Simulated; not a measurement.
Br₂FGa (SMILES [F][Ga]([Br])[Br])

```xyz
4

F    -1.1778   -0.5024    1.2921
Ga   -0.0455   -0.0393    0.0595
Br    2.0912   -0.7038    0.2929
Br   -0.8123    1.1854   -1.6648
```

Geometry: PBE0-D4/def2-TZVP.

Computed with RKS PBE0-D4/def2-TZVPP.

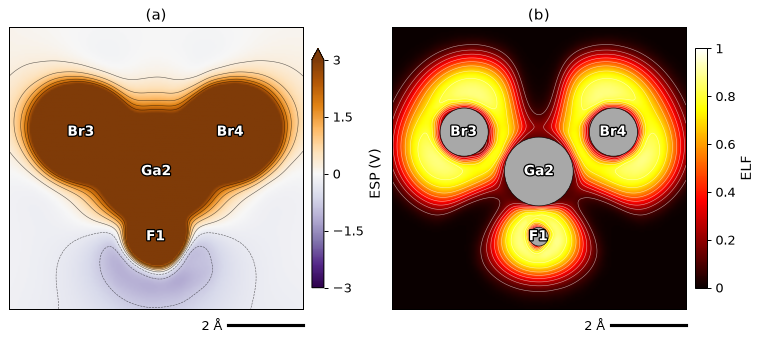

Figure 1. (a) electrostatic potential; (b) ELF on the molecular plane. Grey discs cover the atomic cores in the ELF map.

**What do the fields say about this system?**

The plane passes through F, Ga and Br nuclei. Ga–F (1.74 Å): the ELF peaks at about 0.80 in the valence shell of F, 0.5 Å from its nucleus, and is about 0.20 at the midpoint. Ga–Br (2.25 Å): the ELF peaks at about 0.75 in the valence shell of Br, 1.0 Å from its nucleus, and is about 0.70 at the midpoint. The ELF also peaks beside F1, Br3 and Br4, away from the bonds: lone-pair regions. In this plane, outside the dense part of the molecule, the potential is most negative (−1.2 V) near F1.

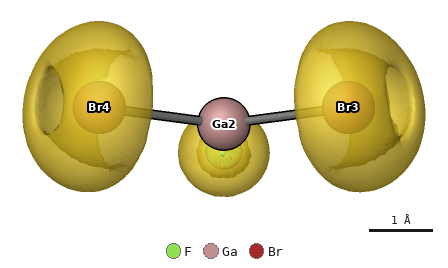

Figure 2. Isosurface of the electron localisation function at 0.8 (yellow), seen from one side. Core shells and regions of very low density are left out.

**Where are the electrons localised?**

The ELF exceeds this value in two rings or bowls of non-bonding electrons around Br and one region wrapped around F (its valence shell).

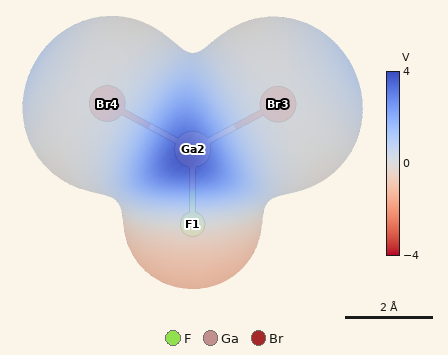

Figure 3. The molecular electrostatic potential painted on the density surface at 0.002 e/bohr³, seen across its widest extent; red is negative and blue positive.

**Where is the surface potential most negative and most positive?**

The most negative region (about −1.1 V) lies over F1, the most positive (about +3.6 V) over Ga2. Br3 shows a σ-hole: about +0.7 V at the tip opposite its bond, against about +0.1 V on its flanks. Br4 shows a σ-hole: about +0.7 V at the tip opposite its bond, against about +0.1 V on its flanks.

Run time: the PBE0-D4/def2-TZVPP single point behind this (4 atoms in its input) took 3 s of wall time on 4 threads of AMD EPYC 7R43. Launch command: `dft run in.yaml --threads 4 --pin off --events-out ev --progress --plain --max-ram 10444MiB`. The host was shared, so the time is rough. The program was a development build.
